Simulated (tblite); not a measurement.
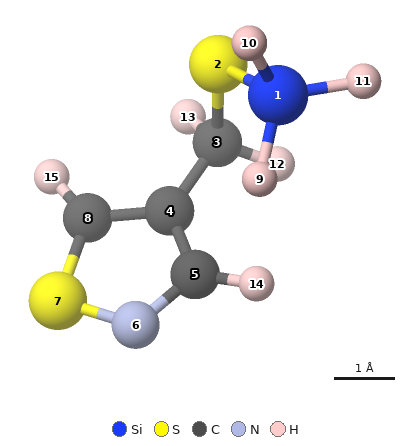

**Figure 1.** The starting structure (ball-and-stick view, seen at a tilt; atoms are numbered from 1 in the order of the input). Bond lengths as drawn: C–C 1.38 to 1.49 Å, C–H 1.08 to 1.13 Å, C–N 1.34 Å, C–S 1.65 to 1.79 Å, H–Si 1.47 Å, N–S 1.47 Å and S–Si 2.15 Å.

Run report: C₄H₇NS₂Si, geometry relaxation (part 1 of 2)

C₄H₇NS₂Si, SMILES [SiH3]SCc1cnsc1, computed with GFN2-xTB geometry optimisation, gas phase (tblite 0.8.0).

## Input file
```
{"job": {"kind": "relax", "xc": "GFN2-xTB", "basis": "xTB"}, "charge": 0, "multiplicity": 1}
Si     2.445400    -0.825800    -0.368700
S      1.615900     0.868800     0.656100
C      0.062700     1.435200    -0.038900
C     -0.998900     0.405000     0.143600
C     -1.314900    -0.642600    -0.704400
N     -2.320700    -1.387600    -0.216600
S     -2.833600    -0.942700     1.091200
C     -1.820100     0.346100     1.280300
H      1.303100    -1.660900    -0.761200
H      3.364900    -1.520000     0.541400
H      3.204700    -0.329200    -1.526500
H      0.122500     1.699000    -1.111100
H     -0.215200     2.358200     0.547800
H     -0.822100    -0.835800    -1.664600
H     -1.798200     1.040300     2.109700
```

The first line tells a small driver script what to run in tblite; the rest is the geometry in Å.

Hardware: 1 CPU thread, shared host.

Command:
```bash
OMP_NUM_THREADS=1 python <driver script> task.json out
```

## Output
```
step      E/eV     max force
  0    -633.03209    6.808
  1    -633.59244    0.802
  2    -633.62083    0.536
  3    -633.63932    0.332
  4    -633.64908    0.357
  5    -633.66195    0.327
  6    -633.67036    0.265
  7    -633.67911    0.246
  8    -633.68537    0.211
  9    -633.69061    0.187
 10    -633.69464    0.171
 11    -633.69787    0.146
 12    -633.70062    0.146
 13    -633.70331    0.158
 14    -633.70600    0.142
 15    -633.70864    0.149
 16    -633.71110    0.126
 17    -633.71341    0.143
 18    -633.71564    0.121
 19    -633.71789    0.123
 20    -633.72042    0.158
 21    -633.72342    0.158
 22    -633.72659    0.174
 23    -633.72920    0.134
 24    -633.73113    0.145
 25    -633.73300    0.136
 26    -633.73531    0.129
 27    -633.73786    0.135
 28    -633.73997    0.112
 29    -633.74142    0.092
 30    -633.74250    0.095
 31    -633.74347    0.081
 32    -633.74426    0.061
 33    -633.74482    0.059
 34    -633.74536    0.063
 35    -633.74604    0.081
 36    -633.74682    0.074
 37    -633.74750    0.054
 38    -633.74802    0.055
 39    -633.74852    0.051
 40    -633.74912    0.066
 41    -633.74976    0.066
 42    -633.75033    0.058
 43    -633.75083    0.067
 44    -633.75137    0.055
 45    -633.75196    0.070
 46    -633.75260    0.074
 47    -633.75326    0.081
 48    -633.75396    0.097
 49    -633.75467    0.074
 50    -633.75526    0.052
 51    -633.75569    0.050
 52    -633.75603    0.045
 53    -633.75638    0.053
 54    -633.75673    0.045
 55    -633.75710    0.052
 56    -633.75757    0.064
 57    -633.75829    0.093
 58    -633.75922    0.101
 59    -633.76001    0.068
 60    -633.76041    0.042
 61    -633.76062    0.041
 62    -633.76082    0.037
 63    -633.76121    0.031
 64    -633.76146    0.028
 65    -633.76160    0.021
 66    -633.76168    0.022
 67    -633.76179    0.022
 68    -633.76196    0.032
 69    -633.76217    0.039
 70    -633.76232    0.037
 71    -633.76241    0.030
 72    -633.76249    0.025
 73    -633.76261    0.038
 74    -633.76283    0.061
 75    -633.76318    0.077
 76    -633.76362    0.070
 77    -633.76404    0.049
 78    -633.76431    0.060
 79    -633.76440    0.062
 80    -633.76467    0.055
 81    -633.76493    0.059
 82    -633.76541    0.051
 83    -633.76581    0.063
 84    -633.76650    0.070
 85    -633.76716    0.059
 86    -633.76792    0.067
 87    -633.76846    0.066
 88    -633.76891    0.053
 89    -633.76953    0.056
 90    -633.77016    0.048
 91    -633.77058    0.048
 92    -633.77083    0.038
 93    -633.77107    0.035
 94    -633.77132    0.050
 95    -633.77162    0.046
 96    -633.77198    0.034
 97    -633.77229    0.031
 98    -633.77251    0.037
 99    -633.77266    0.033
100    -633.77275    0.034
101    -633.77282    0.020
102    -633.77288    0.018
103    -633.77295    0.016
104    -633.77299    0.014
105    -633.77302    0.009
```

## Trajectory as extended XYZ (Å, eV, eV/Å), 15 of the 106 frames kept, from step=0 to step=105
```
15
Properties=species:S:1:pos:R:3:forces:R:3 step=0 energy=-633.03209
Si    2.4454   -0.8258   -0.3687   -0.0620  -0.2330  -0.3500
S     1.6159    0.8688    0.6561    1.0500   0.1250   0.6870
C     0.0627    1.4352   -0.0389   -1.2940   0.6430  -0.4230
C    -0.9989    0.4050    0.1436   -0.0990   0.7180   1.0110
C    -1.3149   -0.6426   -0.7044   -0.3170  -0.4550  -0.3280
N    -2.3207   -1.3876   -0.2166    2.5640  -1.9070  -6.0110
S    -2.8336   -0.9427    1.0912   -3.1230   0.5710   5.2890
C    -1.8201    0.3461    1.2803    1.4240   1.5690  -0.2180
H     1.3031   -1.6609   -0.7612    0.2470   0.0790   0.0410
H     3.3649   -1.5200    0.5414   -0.3050   0.2750  -0.0420
H     3.2047   -0.3292   -1.5265   -0.1890  -0.0570   0.1090
H     0.1225    1.6990   -1.1111    0.3220  -0.0730   0.4450
H    -0.2152    2.3582    0.5478    0.4310  -0.8330  -0.5580
H    -0.8221   -0.8358   -1.6646   -0.5580  -0.0920   0.5750
H    -1.7982    1.0403    2.1097   -0.0920  -0.3320  -0.2250
15
Properties=species:S:1:pos:R:3:forces:R:3 step=8 energy=-633.68537
Si    2.4213   -0.7990   -0.3863    0.0250  -0.0640  -0.0510
S     1.6920    0.9076    0.6956   -0.0670  -0.0390   0.0470
C     0.0735    1.4234   -0.0434   -0.1780   0.0620  -0.0050
C    -1.0120    0.4288    0.1683    0.1410  -0.0300   0.0040
C    -1.3429   -0.6391   -0.6998    0.0660  -0.0330  -0.0380
N    -2.2917   -1.4406   -0.3058   -0.0920   0.0790   0.1400
S    -2.8800   -0.9754    1.1469    0.0640   0.0570  -0.0450
C    -1.8225    0.3639    1.2741    0.1260   0.0200  -0.0300
H     1.3140   -1.6657   -0.7664   -0.0130   0.0770   0.0160
H     3.3046   -1.4616    0.5585   -0.0240   0.0700   0.0460
H     3.1676   -0.3254   -1.5483   -0.0890   0.0230  -0.0280
H     0.2175    1.6727   -1.0965    0.0570  -0.1880   0.0770
H    -0.1555    2.3384    0.5044    0.0320   0.0070  -0.0270
H    -0.8733   -0.8401   -1.6452    0.0290   0.0420  -0.1010
H    -1.8170    1.0203    2.1220   -0.0760  -0.0810  -0.0040
15
Properties=species:S:1:pos:R:3:forces:R:3 step=15 energy=-633.70864
Si    2.4122   -0.7873   -0.3916   -0.0380   0.0230   0.0380
S     1.6898    0.8909    0.7373   -0.0730   0.0100   0.0360
C     0.0902    1.4130   -0.0388    0.0030  -0.0330  -0.0140
C    -0.9895    0.4178    0.1729    0.0240   0.0220   0.0750
C    -1.3345   -0.6423   -0.7024   -0.0090   0.0820  -0.0240
N    -2.2979   -1.4297   -0.3130   -0.0010   0.0560   0.0770
S    -2.8692   -0.9667    1.1424   -0.0700  -0.0750   0.0260
C    -1.7955    0.3542    1.2812   -0.0510  -0.0270  -0.0270
H     1.2943   -1.6409   -0.7644   -0.0200   0.0120   0.0240
H     3.2814   -1.4098    0.5886    0.0620  -0.0220  -0.0340
H     3.1115   -0.3069   -1.5799   -0.0380   0.0220   0.0200
H     0.2735    1.5905   -1.0973    0.0060   0.0070   0.0230
H    -0.1409    2.3510    0.4716    0.0250  -0.0860  -0.1190
H    -0.8923   -0.8247   -1.6645    0.0770   0.0140  -0.0690
H    -1.8377    0.9989    2.1360    0.1010  -0.0060  -0.0320
15
Properties=species:S:1:pos:R:3:forces:R:3 step=22 energy=-633.72659
Si    2.3862   -0.7664   -0.3621   -0.0280   0.0360   0.0370
S     1.6575    0.8700    0.8195   -0.0140   0.0030  -0.0380
C     0.1055    1.3783   -0.0476    0.1400   0.1030   0.0030
C    -0.9833    0.4050    0.1804   -0.0030   0.1420  -0.0390
C    -1.3414   -0.6255   -0.7161   -0.0250  -0.0270   0.0060
N    -2.3089   -1.4101   -0.3307   -0.0420  -0.0740  -0.0340
S    -2.8660   -0.9743    1.1372   -0.0680  -0.0240   0.0160
C    -1.7853    0.3385    1.2891    0.0700  -0.0020  -0.0040
H     1.2590   -1.6075   -0.7320   -0.0170  -0.0610   0.0650
H     3.3088   -1.3771    0.5718    0.0590  -0.0630  -0.0210
H     3.0183   -0.2648   -1.5773    0.0090   0.0750   0.0080
H     0.3309    1.4958   -1.1051    0.0220  -0.0490  -0.0340
H    -0.1247    2.3519    0.3797   -0.0480   0.0210   0.0400
H    -0.8821   -0.7830   -1.6759   -0.0440  -0.0540  -0.0550
H    -1.7788    0.9773    2.1473   -0.0100  -0.0260   0.0500
15
Properties=species:S:1:pos:R:3:forces:R:3 step=30 energy=-633.74250
Si    2.3654   -0.7523   -0.3251   -0.0040   0.0260   0.0170
S     1.6339    0.8687    0.8795   -0.0110  -0.0290  -0.0350
C     0.1241    1.3720   -0.0650    0.0760   0.0010   0.0260
C    -0.9844    0.4165    0.1616    0.0320  -0.0020  -0.0040
C    -1.3613   -0.6071   -0.7386   -0.0130  -0.0620   0.0060
N    -2.3235   -1.3946   -0.3458   -0.0810  -0.0300  -0.0400
S    -2.8612   -0.9705    1.1323   -0.0060  -0.0310   0.0200
C    -1.7618    0.3272    1.2872    0.0340   0.0190  -0.0110
H     1.2381   -1.6184   -0.6455    0.0310  -0.0190   0.0310
H     3.3581   -1.3858    0.5196    0.0060   0.0120   0.0210
H     2.9339   -0.1810   -1.5429   -0.0300   0.0120  -0.0040
H     0.3980    1.4212   -1.1177   -0.0340   0.0450   0.0190
H    -0.1166    2.3662    0.3096    0.0130  -0.0220  -0.0130
H    -0.9171   -0.7818   -1.7031   -0.0140   0.0370  -0.0440
H    -1.7302    0.9277    2.1720    0.0020   0.0400   0.0090
15
Properties=species:S:1:pos:R:3:forces:R:3 step=38 energy=-633.74802
Si    2.3671   -0.7487   -0.3084   -0.0040   0.0040   0.0110
S     1.6319    0.8653    0.8985   -0.0240  -0.0160  -0.0470
C     0.1368    1.3603   -0.0707    0.0090   0.0030   0.0210
C    -0.9750    0.4036    0.1507    0.0030   0.0160   0.0030
C    -1.3778   -0.6090   -0.7528   -0.0120   0.0260  -0.0120
N    -2.3500   -1.3838   -0.3566    0.0120  -0.0080  -0.0270
S    -2.8579   -0.9694    1.1361    0.0130   0.0000  -0.0220
C    -1.7407    0.3145    1.2844   -0.0100   0.0400  -0.0080
H     1.2524   -1.6446   -0.5913    0.0180  -0.0040   0.0020
H     3.3829   -1.3728    0.5166    0.0190   0.0410   0.0010
H     2.8808   -0.1446   -1.5355   -0.0150  -0.0410   0.0030
H     0.4126    1.4196   -1.1232    0.0050  -0.0230   0.0410
H    -0.1070    2.3554    0.2989   -0.0260  -0.0180   0.0140
H    -0.9544   -0.7632   -1.7309   -0.0180  -0.0200  -0.0060
H    -1.7063    0.9253    2.1624    0.0300   0.0000   0.0290
15
Properties=species:S:1:pos:R:3:forces:R:3 step=45 energy=-633.75196
Si    2.3680   -0.7510   -0.2909   -0.0060   0.0040   0.0140
S     1.6260    0.8592    0.9130   -0.0050  -0.0180   0.0140
C     0.1435    1.3517   -0.0678   -0.0380  -0.0080  -0.0120
C    -0.9760    0.4022    0.1372    0.0120  -0.0420   0.0100
C    -1.3957   -0.5970   -0.7746   -0.0250   0.0230   0.0090
N    -2.3694   -1.3674   -0.3717    0.0150  -0.0060  -0.0320
S    -2.8554   -0.9661    1.1315    0.0130   0.0450  -0.0100
C    -1.7303    0.3130    1.2781    0.0040  -0.0240   0.0080
H     1.2727   -1.6781   -0.5441    0.0000  -0.0210   0.0160
H     3.4240   -1.3238    0.5197    0.0170   0.0200  -0.0090
H     2.8230   -0.1459   -1.5386    0.0160  -0.0270  -0.0250
H     0.4327    1.4039   -1.1150    0.0110   0.0400  -0.0230
H    -0.1131    2.3422    0.3019    0.0170   0.0490  -0.0150
H    -0.9912   -0.7496   -1.7630   -0.0090   0.0110   0.0690
H    -1.6630    0.9147    2.1624   -0.0200  -0.0460  -0.0130
15
Properties=species:S:1:pos:R:3:forces:R:3 step=52 energy=-633.75603
Si    2.3708   -0.7586   -0.2758    0.0130  -0.0080  -0.0050
S     1.6123    0.8480    0.9226    0.0430   0.0110  -0.0050
C     0.1437    1.3555   -0.0696   -0.0330  -0.0250  -0.0080
C    -0.9750    0.4009    0.1274   -0.0450   0.0040  -0.0020
C    -1.4184   -0.5808   -0.7914    0.0310  -0.0010  -0.0020
N    -2.3957   -1.3476   -0.3904    0.0100   0.0340  -0.0180
S    -2.8647   -0.9573    1.1211    0.0210   0.0090   0.0060
C    -1.7183    0.3006    1.2746   -0.0170  -0.0060   0.0220
H     1.3038   -1.7308   -0.4829    0.0130  -0.0040   0.0280
H     3.4782   -1.2588    0.5159   -0.0150   0.0000  -0.0110
H     2.7810   -0.1805   -1.5530   -0.0110  -0.0050   0.0020
H     0.4462    1.4227   -1.1128   -0.0210  -0.0160  -0.0140
H    -0.1142    2.3463    0.3029    0.0100  -0.0060   0.0020
H    -1.0208   -0.7339   -1.7803    0.0190   0.0200  -0.0040
H    -1.6334    0.8822    2.1696   -0.0170  -0.0090   0.0080
```

Time and hardware: the GFN2-xTB geometry optimisation behind this (15 atoms in its input) took 1.4 s on one thread of Arm Neoverse N1, with a peak memory of 0.18 GiB. The machine was shared, so the time is rough.
